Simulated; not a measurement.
# K2TaH6: from a guess to a relaxed structure, part 2 of 3

Where does this trial cell of K2TaH6 go when cell and atoms are let free?

DFT PBE, scalar-relativistic, plane waves, PAW. The steps go on from the part before.

**3. Coarse relaxation**

input.yaml

```yaml
crystal:
  lattice:
    - [-3.15493393, 3.15493393, 3.24375067]
    - [3.15493393, -3.15493393, 3.24375067]
    - [3.15493393, 3.15493393, -3.24375067]
  atoms:
    - { symbol: K, position: [0.75, 0.25, 0.5] }
    - { symbol: K, position: [0.25, 0.75, 0.5] }
    - { symbol: Ta, position: [0.0, 0.0, 0.0] }
    - { symbol: H, position: [0.79379001, 0.79379001, 0.58758003] }
    - { symbol: H, position: [0.79379001, 0.20620999, 0.0] }
    - { symbol: H, position: [0.20620999, 0.20620999, 0.41241997] }
    - { symbol: H, position: [0.20620999, 0.79379001, 0.0] }
    - { symbol: H, position: [0.65006, 0.65006, 0.0] }
    - { symbol: H, position: [0.34994, 0.34994, 0.0] }
basis:
  ecutwfc: 420
kpoints:
  mp_grid: { grid: [4, 4, 4] }
hamiltonian:
  xc: pbe
scf:
  occupations: { method: gaussian, width: 0.1 }
  lower_state_search: "off"
output:
  forces: true
  stress: true
  eigenvalues: true
relax:
  adjacent_minimum: "off"
  f_tol: 0.04
  max_steps: 70
  cell: { stress_tol: 0.4 }
```

Command:

```console
$ dft run input.yaml --threads 1 --pin off --max-ram 2048MiB --backend cpu --events-out ev --progress --plain --runs-dir out
```

The log of the run:

```text
Warning: RAYON_NUM_THREADS=1 ignored (pool sized by the plan → 1); use --threads N
Engine: dft, aarch64-unknown-linux-gnu
Pseudopotentials: kind: paw
Pseudopotential: K, paw, valence charge 9, recommended cutoff 420 eV (normal), K.paw
Pseudopotential: Ta, paw, valence charge 13, recommended cutoff 420 eV (normal), Ta.paw
Pseudopotential: H, paw, valence charge 1, recommended cutoff 420 eV (normal), H.paw
Functional definition: PBE
  parameter kappa = 0.804
  parameter beta = 0.06672455060314922
  exchange = pbe_x(kappa = kappa, mu = beta*pi^2/3)
  correlation = pbe_c(beta = beta)
Crystal: 9 atoms, lattice volume = 129.148 Å³
Basis set: ecut = 420 eV, 2523 PW (Γ), exchange–correlation on 80×80×80 points (8 copies of the dense FFT grid, shifted against one another)
Bands: 28, of which v1, the nominal top of the filled ones, is band 19 counted from 1 (18 counted from 0)
Symmetry: 16 space group operations
Space group: I4/mmm (ITA 139), of the structure as read, at distance tolerance 5.1e-5 Å
k-points: 13 of 64
Non-local potential: K, projectors of the file, l = 0: 3, l = 1: 2, l = 2: 2
Non-local potential: Ta, projectors of the file, l = 0: 3, l = 1: 2, l = 2: 2, l = 3: 1
Non-local potential: H, projectors of the file, l = 0: 2, l = 1: 1
PAW form: soft (Blöchl's): semilocal exchange-correlation on the pseudo side does not see the compensation charge
PAW one-centre angular grid: K, 110 points (default); XC on 64 Gauss nodes
PAW one-centre angular grid: Ta, 590 points (default); XC on 64 Gauss nodes
PAW one-centre angular grid: H, 110 points (default); XC on 64 Gauss nodes
Initial density: superposition of atomic densities (neutral atoms: chi_scale 0, normalization atom), corrected by the library's trained network
Initial wavefunctions: pseudopotential atomic-orbital guess
Functional: x = pbe(κ = 0.804, μ = 0.2195149727645171), c = pbe(β = 0.06672455060314922)
SCF iter   1: F=—  HF=-13100.062291 eV  |F-HF|=—  |Δ(HF+E_count)|=         —  Δρ=1.18e-2  dr2=4.16e-1  ethr=1.77e-3  ⟨swp⟩=6.3  Hψ=1853  notcnv=0  defer=15
preconditioner: auto → Kerker (q_TF=auto, 2.215 Å⁻¹)  [metal: Δε(μ)=0.027 eV  Ē_g=12.194 eV  σ=0.100 eV  W_gap=0.15  n_scr=18 (ndim 8)  ℏωp=16.3 eV  f_vac=0.001  D(μ)=9.25/eV (n_scr^D=86)]
SCF iter   2: F=—  HF=-13099.979343 eV  |F-HF|=—  |Δ(HF+E_count)|=   8.29e-2  Δρ=5.70e-3  dr2=8.34e-2  ethr=1.12e-3  ⟨swp⟩=2.5  Hψ=524  notcnv=0  defer=23
SCF iter   3: F=—  HF=-13099.962249 eV  |F-HF|=—  |Δ(HF+E_count)|=   1.71e-2  Δρ=1.78e-3  dr2=4.34e-3  ethr=2.25e-4  ⟨swp⟩=2.0  Hψ=427  notcnv=0  defer=25
SCF iter   4: F=—  HF=-13099.962422 eV  |F-HF|=—  |Δ(HF+E_count)|=   1.72e-4  Δρ=3.61e-4  dr2=3.15e-4  ethr=1.17e-5  ⟨swp⟩=2.2  Hψ=419  notcnv=0  defer=25
SCF iter   5: F=—  HF=-13099.962508 eV  |F-HF|=—  |Δ(HF+E_count)|=   8.68e-5  Δρ=2.13e-4  dr2=4.55e-5  ethr=8.50e-7  ⟨swp⟩=2.0  Hψ=420  notcnv=0  defer=25
SCF iter   6: F=—  HF=-13099.962525 eV  |F-HF|=—  |Δ(HF+E_count)|=   1.68e-5  Δρ=6.30e-5  dr2=6.35e-6  ethr=1.23e-7  ⟨swp⟩=2.0  Hψ=442  notcnv=0  defer=27
SCF iter   7: F=—  HF=-13099.962529 eV  |F-HF|=—  |Δ(HF+E_count)|=   3.24e-6  Δρ=2.38e-5  dr2=5.85e-7  ethr=1.72e-8  ⟨swp⟩=2.0  Hψ=423  notcnv=0  defer=27
SCF iter   8: F=-13099.962529 eV  HF=-13099.962529 eV  |F-HF|=4.08e-8  |Δ(HF+E_count)|=   6.35e-7  Δρ=4.23e-6  dr2=2.90e-8  ethr=2.70e-10  ⟨swp⟩=10.5  Hψ=1795  notcnv=0
SCF 1 converged in 8 iterations: F = -13099.962529 eV  dr2 = 2.90e-8
relax step   1: F+E_penalty+E_count = -13099.96252919 eV  Δ(F+E_penalty+E_count) = +0.000e0 eV  max|allowed force component| = 1.958e0 eV/Å  Δτ_max = 0.0000 Å  P = +1.370 GPa  Ω = 129.148 Å³  (8 SCF iters, dr2 threshold 1.00e-7 eV, accepted)
Crystal: 9 atoms, lattice volume = 130.423 Å³
Basis set: ecut = 420 eV, 2531 PW (Γ), exchange–correlation on 80×80×80 points (8 copies of the dense FFT grid, shifted against one another)
Initial density: handed on by an earlier stage of this run
Initial wavefunctions: those handed on with the density
iter 1 solved again at ethr=4.54e-4 eV; its pass at ethr=3.10e-3 eV (dr2=1.68e-1 eV) is discarded
SCF iter   1: F=—  HF=-13100.775655 eV  |F-HF|=—  |Δ(HF+E_count)|=         —  Δρ=1.16e-2  dr2=1.71e-1  ethr=4.54e-4  ⟨swp⟩=1.6  Hψ=1884  notcnv=0
preconditioner: auto → Kerker (q_TF=auto, 2.212 Å⁻¹)  [metal: Δε(μ)=0.037 eV  Ē_g=12.133 eV  σ=0.100 eV  W_gap=0.20  n_scr=18 (ndim 8)  ℏωp=16.3 eV  f_vac=0.003  D(μ)=10.24/eV (n_scr^D=134)]
SCF iter   2: F=—  HF=-13100.744402 eV  |F-HF|=—  |Δ(HF+E_count)|=   3.13e-2  Δρ=5.02e-3  dr2=2.94e-2  ethr=4.54e-4  ⟨swp⟩=1.1  Hψ=365  notcnv=0
SCF iter   3: F=—  HF=-13100.738153 eV  |F-HF|=—  |Δ(HF+E_count)|=   6.25e-3  Δρ=2.21e-3  dr2=4.65e-3  ethr=7.94e-5  ⟨swp⟩=1.8  Hψ=393  notcnv=0
SCF iter   4: F=—  HF=-13100.737313 eV  |F-HF|=—  |Δ(HF+E_count)|=   8.40e-4  Δρ=3.45e-4  dr2=2.26e-4  ethr=1.26e-5  ⟨swp⟩=2.0  Hψ=490  notcnv=0
SCF iter   5: F=—  HF=-13100.737341 eV  |F-HF|=—  |Δ(HF+E_count)|=   2.82e-5  Δρ=9.52e-5  dr2=2.43e-5  ethr=6.10e-7  ⟨swp⟩=2.0  Hψ=421  notcnv=0
SCF iter   6: F=—  HF=-13100.737350 eV  |F-HF|=—  |Δ(HF+E_count)|=   8.94e-6  Δρ=5.90e-5  dr2=3.73e-6  ethr=6.56e-8  ⟨swp⟩=2.0  Hψ=430  notcnv=0
SCF iter   7: F=-13100.737351 eV  HF=-13100.737351 eV  |F-HF|=1.99e-8  |Δ(HF+E_count)|=   9.29e-7  Δρ=1.42e-5  dr2=3.71e-7  ethr=2.43e-9  ⟨swp⟩=8.1  Hψ=1654  notcnv=0
SCF 2 converged in 7 iterations: F = -13100.737351 eV  dr2 = 3.71e-7
relax step   2: F+E_penalty+E_count = -13100.73735139 eV  Δ(F+E_penalty+E_count) = -7.748e-1 eV  max|allowed force component| = 1.301e0 eV/Å  Δτ_max = 0.1945 Å  P = +1.148 GPa  Ω = 130.423 Å³  energy of the carried Pulay correction = -7.618e-4 eV  (7 SCF iters, dr2 threshold 9.00e-7 eV, accepted)
Crystal: 9 atoms, lattice volume = 134.455 Å³
Basis set: ecut = 420 eV, 2659 PW (Γ), exchange–correlation on 80×80×80 points (8 copies of the dense FFT grid, shifted against one another)
iter 1 solved again at ethr=7.09e-4 eV; its pass at ethr=3.10e-3 eV (dr2=2.62e-1 eV) is discarded
SCF iter   1: F=—  HF=-13101.126842 eV  |F-HF|=—  |Δ(HF+E_count)|=         —  Δρ=1.38e-2  dr2=2.76e-1  ethr=7.09e-4  ⟨swp⟩=1.8  Hψ=1935  notcnv=0
preconditioner: auto → LDOS  [metal: Δε(μ)=0.024 eV  Ē_g=12.257 eV  σ=0.100 eV  W_gap=0.13  n_scr=18 (ndim 8)  ℏωp=16.0 eV  f_vac=0.015  D(μ)=10.66/eV (n_scr^D=134)  β→1.0]
SCF iter   2: F=—  HF=-13101.093393 eV  |F-HF|=—  |Δ(HF+E_count)|=   3.34e-2  Δρ=1.52e-2  dr2=1.85e-1  ethr=7.09e-4  ⟨swp⟩=2.4  Hψ=700  notcnv=0
SCF iter   3: F=—  HF=-13101.068663 eV  |F-HF|=—  |Δ(HF+E_count)|=   2.47e-2  Δρ=3.84e-3  dr2=2.49e-2  ethr=5.00e-4  ⟨swp⟩=2.0  Hψ=500  notcnv=0  defer=3
SCF iter   4: F=—  HF=-13101.066785 eV  |F-HF|=—  |Δ(HF+E_count)|=   1.88e-3  Δρ=1.99e-3  dr2=1.10e-2  ethr=6.73e-5  ⟨swp⟩=1.0  Hψ=354  notcnv=0  defer=3
SCF iter   5: F=—  HF=-13101.065217 eV  |F-HF|=—  |Δ(HF+E_count)|=   1.57e-3  Δρ=1.23e-3  dr2=2.33e-3  ethr=2.96e-5  ⟨swp⟩=2.0  Hψ=393  notcnv=0  defer=3
SCF iter   6: F=—  HF=-13101.064972 eV  |F-HF|=—  |Δ(HF+E_count)|=   2.45e-4  Δρ=2.36e-4  dr2=5.64e-5  ethr=6.30e-6  ⟨swp⟩=2.0  Hψ=428  notcnv=0  defer=3
SCF iter   7: F=—  HF=-13101.065081 eV  |F-HF|=—  |Δ(HF+E_count)|=   1.09e-4  Δρ=1.56e-4  dr2=2.41e-5  ethr=1.53e-7  ⟨swp⟩=2.1  Hψ=593  notcnv=0  defer=10
SCF iter   8: F=-13101.065084 eV  HF=-13101.065083 eV  |F-HF|=6.54e-7  |Δ(HF+E_count)|=   2.60e-6  Δρ=2.25e-5  dr2=4.17e-7  ethr=2.43e-9  ⟨swp⟩=8.0  Hψ=1954  notcnv=0
SCF 3 converged in 8 iterations: F = -13101.065084 eV  dr2 = 4.17e-7
relax step   3: F+E_penalty+E_count = -13101.06508402 eV  Δ(F+E_penalty+E_count) = -3.277e-1 eV  max|allowed force component| = 4.439e-2 eV/Å  Δτ_max = 0.1949 Å  P = +2.992 GPa  Ω = 134.455 Å³  energy of the carried Pulay correction = -3.122e-3 eV  (8 SCF iters, dr2 threshold 9.00e-7 eV, accepted)
[... from here on, the SCF cycles and remarks between the steps are left out ...]
relax step   4: F+E_penalty+E_count = -13101.26992170 eV  Δ(F+E_penalty+E_count) = -2.048e-1 eV  max|allowed force component| = 1.185e-1 eV/Å  Δτ_max = 0.0708 Å  P = +1.159 GPa  Ω = 143.798 Å³  energy of the carried Pulay correction = -8.325e-3 eV  (8 SCF iters, dr2 threshold 9.00e-7 eV, accepted)
relax step   5: F+E_penalty+E_count = -13101.40572667 eV  Δ(F+E_penalty+E_count) = -1.358e-1 eV  max|allowed force component| = 3.690e-2 eV/Å  Δτ_max = 0.0927 Å  P = +0.846 GPa  Ω = 150.427 Å³  energy of the carried Pulay correction = -1.181e-2 eV  (9 SCF iters, dr2 threshold 9.00e-7 eV, accepted)
relax step   6: F+E_penalty+E_count = -13101.50695935 eV  Δ(F+E_penalty+E_count) = -1.012e-1 eV  max|allowed force component| = 8.048e-3 eV/Å  Δτ_max = 0.0710 Å  P = +0.527 GPa  Ω = 153.052 Å³  energy of the carried Pulay correction = -1.314e-2 eV  (8 SCF iters, dr2 threshold 9.00e-7 eV, accepted)
relax step   7: F+E_penalty+E_count = -13101.57293563 eV  Δ(F+E_penalty+E_count) = -6.598e-2 eV  max|allowed force component| = 4.565e-3 eV/Å  Δτ_max = 0.0688 Å  P = +0.319 GPa  Ω = 155.689 Å³  energy of the carried Pulay correction = -1.446e-2 eV  (9 SCF iters, dr2 threshold 9.00e-7 eV, accepted)
relax step   8: F+E_penalty+E_count = -13101.60444014 eV  Δ(F+E_penalty+E_count) = -3.150e-2 eV  max|allowed force component| = 4.661e-2 eV/Å  Δτ_max = 0.0654 Å  P = +0.147 GPa  Ω = 158.045 Å³  energy of the carried Pulay correction = -1.561e-2 eV  (9 SCF iters, dr2 threshold 9.00e-7 eV, accepted)
relax step   9: F+E_penalty+E_count = -13101.60759902 eV  Δ(F+E_penalty+E_count) = -3.159e-3 eV  max|allowed force component| = 9.093e-2 eV/Å  Δτ_max = 0.0197 Å  P = -0.129 GPa  Ω = 158.523 Å³  energy of the carried Pulay correction = -1.584e-2 eV  (8 SCF iters, dr2 threshold 7.41e-7 eV, accepted)
relax step  10: F+E_penalty+E_count = -13101.60884800 eV  Δ(F+E_penalty+E_count) = -1.249e-3 eV  max|allowed force component| = 4.408e-3 eV/Å  Δτ_max = 0.0029 Å  P = +0.069 GPa  Ω = 157.634 Å³  energy of the carried Pulay correction = -1.541e-2 eV  (6 SCF iters, dr2 threshold 5.17e-7 eV, accepted)
relax step  11: F+E_penalty+E_count = -13101.67913174 eV  Δ(F+E_penalty+E_count) = -7.028e-2 eV  max|allowed force component| = 1.995e-2 eV/Å  Δτ_max = 0.0000 Å  P = +0.422 GPa  Ω = 157.634 Å³  stress off target by 9.69e-1 GPa  SCF on the basis re-selected at this cell (its energy is not comparable with the rows above)  (8 SCF iters)
relax step  12: F+E_penalty+E_count = -13101.69392166 eV  Δ(F+E_penalty+E_count) = -1.479e-2 eV  max|allowed force component| = 1.982e-3 eV/Å  Δτ_max = 0.0362 Å  P = +0.121 GPa  Ω = 161.257 Å³  energy of the carried Pulay correction = -1.993e-3 eV  (8 SCF iters, dr2 threshold 9.00e-7 eV, accepted)
relax step  13: F+E_penalty+E_count = -13101.69857555 eV  Δ(F+E_penalty+E_count) = -4.654e-3 eV  max|allowed force component| = 3.372e-2 eV/Å  Δτ_max = 0.0391 Å  P = +0.045 GPa  Ω = 162.836 Å³  energy of the carried Pulay correction = -2.923e-3 eV  (10 SCF iters, accepted)
iter 1 solved again at ethr=4.24e-8 eV; its pass at ethr=3.10e-3 eV (dr2=1.57e-5 eV) is discarded
SCF iter   1: F=—  HF=-13101.699691 eV  |F-HF|=—  |Δ(HF+E_count)|=         —  Δρ=2.30e-4  dr2=5.06e-6  ethr=4.24e-8  ⟨swp⟩=3.1  Hψ=2854  notcnv=0
preconditioner: auto → LDOS  [metal: Δε(μ)=0.055 eV  Ē_g=12.031 eV  σ=0.100 eV  W_gap=0.29  n_scr=26 (ndim 8)  ℏωp=14.5 eV  f_vac=0.070  D(μ)=11.28/eV (n_scr^D=112)  β→1.0]
SCF iter   2: F=—  HF=-13101.702374 eV  |F-HF|=—  |Δ(HF+E_count)|=   2.68e-3  Δρ=1.42e-5  dr2=2.39e-7  ethr=1.37e-8  ⟨swp⟩=2.0  Hψ=538  notcnv=0
SCF iter   3: F=—  HF=-13101.702375 eV  |F-HF|=—  |Δ(HF+E_count)|=   2.12e-7  Δρ=5.98e-6  dr2=3.90e-8  ethr=6.46e-10  ⟨swp⟩=2.0  Hψ=449  notcnv=0
SCF iter   4: F=—  HF=-13101.702375 eV  |F-HF|=—  |Δ(HF+E_count)|=   1.67e-8  Δρ=3.28e-6  dr2=1.28e-8  ethr=1.05e-10  ⟨swp⟩=2.2  Hψ=572  notcnv=0
SCF iter   5: F=-13101.702375 eV  HF=-13101.702375 eV  |F-HF|=8.91e-10  |Δ(HF+E_count)|=  7.46e-11  Δρ=1.17e-6  dr2=2.39e-9  ethr=1.56e-11  ⟨swp⟩=6.5  Hψ=1415  notcnv=0
SCF 14 converged in 5 iterations: F = -13101.702375 eV  dr2 = 2.39e-9
relax step  14: F+E_penalty+E_count = -13101.70237460 eV  Δ(F+E_penalty+E_count) = -3.799e-3 eV  max|allowed force component| = 3.425e-2 eV/Å  Δτ_max = 0.0000 Å  P = +0.048 GPa  Ω = 162.836 Å³  stress off target by 1.75e-1 GPa  SCF on the basis re-selected at this cell (its energy is not comparable with the rows above)  (5 SCF iters)
basis re-selected at this cell: Δ(F+E_penalty+E_count) = -3.799e-3 eV, ΔP = +0.004 GPa vs the last step (what re-selecting the basis moved, of the pressure what is left beyond the Pulay correction that the steps carried, after the strain that the cell walked since its last selection, with what the two solves' SCF thresholds leave and, on support functions, any second-order correction that the steps lacked; it is no measure of the basis error at this ecutwfc). This SCF's stress stands 1.75e-1 GPa from its target on what of the cell is left free (relax.cell.stress_tol is 4.00e-1 GPa) and its largest allowed force component is 3.43e-2 eV/Å (relax.f_tol is 4.00e-2 eV/Å): within both
SCF converged after 5 iterations
Free energy (F): -13101.702375 eV
Harris-Foulkes:  -13101.702375 eV  (|F-HF|=8.91e-10)
Internal energy: -13101.645999 eV  (E = F + TS)
E sigma→0 (E₀):  -13101.674187 eV
Entropy (-TS):   -0.056376 eV (-6.264 meV/atom)
Fermi energy:    2.688117 eV
--- Per-component energies (eV) ---
  E_band       = -576.444796
  E_kinetic    = 948.566740
  E_local      = -2765.468803  (includes V_loc(G=0)·N_el)
  E_nonlocal   = 45.473399
  E_hartree    = 983.093946
  E_xc         = -539.346722
  E_vxc        = -598.607296  (∫ρ·V_xc dr)
  E_paw        = -9961.951489  (= ΣΔE_a)
  E_vpaw       = -172.590858  (= ΣTr[D̂ρ^β])
  E_aug_tail   = -0.007076  (compensation charges beyond the density's cutoff)
  E_ewald      = -1812.005994
  E_smearing   = -0.056376  (= −TS)
  E_closure    = -0.000000  (closes the sum)
  Σ components = -13101.702375   (vs F -13101.702375, Δ=0.00e0)
--- Forces (eV/Å), atoms counted from 1 ---
  atom   1  K      0.00000000     0.00000000     0.00000000
  atom   2  K      0.00000000     0.00000000    -0.00000000
  atom   3  Ta     0.00000000     0.00000000    -0.00000000
  atom   4  H     -0.00001991    -0.00001991     0.00000000
  atom   5  H      0.00001991    -0.00001991    -0.00000000
  atom   6  H      0.00001991     0.00001991     0.00000000
  atom   7  H     -0.00001991     0.00001991    -0.00000000
  atom   8  H      0.00000000     0.00000000    -0.03425427
  atom   9  H     -0.00000000     0.00000000     0.03425427
  max |Σ_I F_I| component: 6.94e-18 eV/Å
--- Stress (GPa, compression-positive) ---
       -0.015231       0.000000       0.000000
        0.000000      -0.015231       0.000000
       -0.000000       0.000000       0.175155
  P = ⅓ Tr σ = 0.0482 GPa (0.482 kbar)
--- Band table (eV; the first three rows and the last of 13) ---
  k-point 0: bands = ["-66.2665", "-32.6909", "-32.6893", "-32.6893", "-27.5526", "-27.5406", "-11.0776", "-11.0736", "-11.0736", "-11.0098", "-11.0098", "-11.0087", "-3.2092", "-1.0695", "-1.0676", "0.5137", "0.5137", "0.5278", "2.7917", "2.7917", "2.7931", "6.3137", "7.6894", "7.7148", "9.0914", "9.0914", "9.1678", "9.3206"]
  k-point 1: bands = ["-66.2665", "-32.6909", "-32.6893", "-32.6893", "-27.5505", "-27.5425", "-11.0842", "-11.0801", "-11.0612", "-11.0338", "-11.0063", "-11.0052", "-2.9367", "-1.1918", "-1.0184", "0.2636", "0.5216", "0.5324", "2.6547", "2.8595", "2.8612", "6.4769", "7.3130", "7.7014", "8.1529", "8.6611", "8.7162", "9.3190"]
  k-point 2: bands = ["-66.2665", "-32.6909", "-32.6894", "-32.6893", "-27.5483", "-27.5444", "-11.1116", "-11.0909", "-11.0866", "-11.0028", "-11.0017", "-10.9935", "-2.6091", "-1.3191", "-0.9671", "-0.0113", "0.5294", "0.5370", "2.5107", "2.9242", "2.9287", "5.7360", "7.5969", "7.6963", "8.0266", "8.3334", "8.3805", "8.9237"]
  k-point 12: bands = ["-66.2665", "-32.6910", "-32.6893", "-32.6893", "-27.5480", "-27.5447", "-11.1151", "-11.0875", "-11.0875", "-11.0022", "-11.0022", "-10.9930", "-2.6031", "-1.3223", "-0.9646", "0.0070", "0.5213", "0.5213", "2.5096", "2.9305", "2.9305", "5.7363", "7.5684", "7.6997", "8.0240", "8.3306", "8.3306", "8.8918"]
--- Relaxed structure (12 steps of the walk, 12 accepted, 2 SCFs on fresh bases) ---
  F+E_penalty+E_count = -13101.70237460 eV   max|allowed force component| = 3.425e-2 eV/Å   (the final SCF, on the basis selected at the relaxed cell)
  cell:  # Å, volume = 162.8360 Å³
    - [-3.070770261609266, 3.0707702616092662, 4.317136365572108]
    - [3.070770261609266, -3.0707702616092662, 4.317136365572108]
    - [3.070770261609266, 3.0707702616092662, -4.317136365572108]
  atoms:
    - { symbol: K, position: [0.75, 0.25000000000000006, 0.5] }
    - { symbol: K, position: [0.25000000000000006, 0.75, 0.5] }
    - { symbol: Ta, position: [9.502639527370052e-19, 9.158986634301218e-19, 2.0237337036275296e-19] }
    - { symbol: H, position: [0.7828877555544891, 0.7828877555544891, 0.5657755111089782] }
    - { symbol: H, position: [0.7828877555544891, 0.21711224444551092, -5.551115123125783e-17] }
    - { symbol: H, position: [0.21711224444551097, 0.21711224444551097, 0.4342244888910219] }
    - { symbol: H, position: [0.21711224444551097, 0.7828877555544891, 5.551115123125783e-17] }
    - { symbol: H, position: [0.7820271668221916, 0.7820271668221916, 2.0237337036275534e-19] }
    - { symbol: H, position: [0.21797283317780847, 0.21797283317780847, 2.023733703627548e-19] }
```

Run time: 41 s. Hardware: 1 thread of Arm Neoverse V2, shared host; peak memory 0.43 GiB.

Step by step:

| step | E - E(step 1) (eV/cell) | largest force component (eV/Å) | pressure (GPa) | volume (Å³) |
| --- | --- | --- | --- | --- |
| 1 | 0.0000 | 1.9576 | 1.37 | 129.15 |
| 2 | -0.7748 | 1.3010 | 1.15 | 130.42 |
| 3 | -1.1026 | 0.0444 | 2.99 | 134.45 |
| 4 | -1.3074 | 0.1185 | 1.16 | 143.80 |
| 5 | -1.4432 | 0.0369 | 0.85 | 150.43 |
| 6 | -1.5444 | 0.0080 | 0.53 | 153.05 |
| 7 | -1.6104 | 0.0046 | 0.32 | 155.69 |
| 8 | -1.6419 | 0.0466 | 0.15 | 158.05 |
| 9 | -1.6451 | 0.0909 | -0.13 | 158.52 |
| 10 | -1.6463 | 0.0044 | 0.07 | 157.63 |
| 11 | -1.7166 | 0.0200 | 0.42 | 157.63 |
| 12 | -1.7314 | 0.0020 | 0.12 | 161.26 |
| 13 | -1.7360 | 0.0337 | 0.04 | 162.84 |
| 14 | -1.7398 | 0.0343 | 0.05 | 162.84 |

Step 1 is the start. Steps 11, 14 each repeat the geometry before them on a plane-wave basis chosen anew, so the energy can jump there without any move.

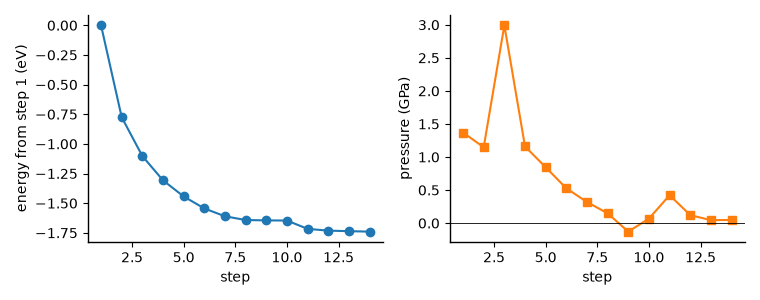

Energy and pressure along the relaxation.

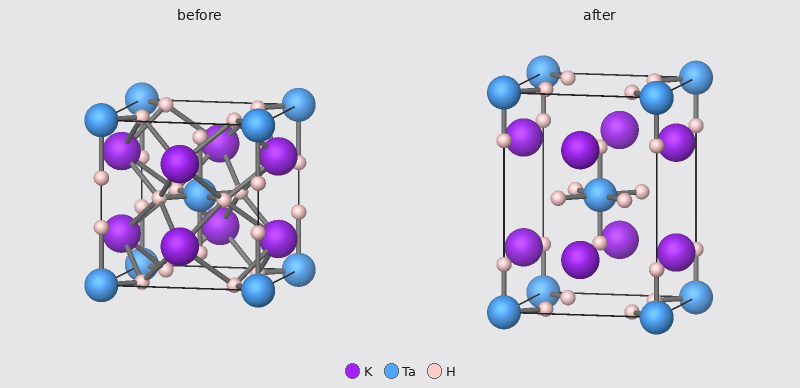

The structure before (left) and after (right) the relaxation, drawn at the same scale.

Lengths and angles in the start's conventional setting:

|  | before | after | change |
| --- | --- | --- | --- |
| a (Å) | 6.310 | 6.142 | -2.7 % |
| b (Å) | 6.310 | 6.142 | -2.7 % |
| c (Å) | 6.488 | 8.634 | +33.1 % |
| volume (Å³/atom) | 14.35 | 18.09 | +26.1 % |
| shortest distance (Å) | 1.840 | 1.882 | +2.3 % |
| space group (0.01 Å) | I4/mmm | I4/mmm | same |

Forces and stress were held to the start's 16 operations: a distortion of lower symmetry was not tested.

(Part 2 of 3 ends here.)
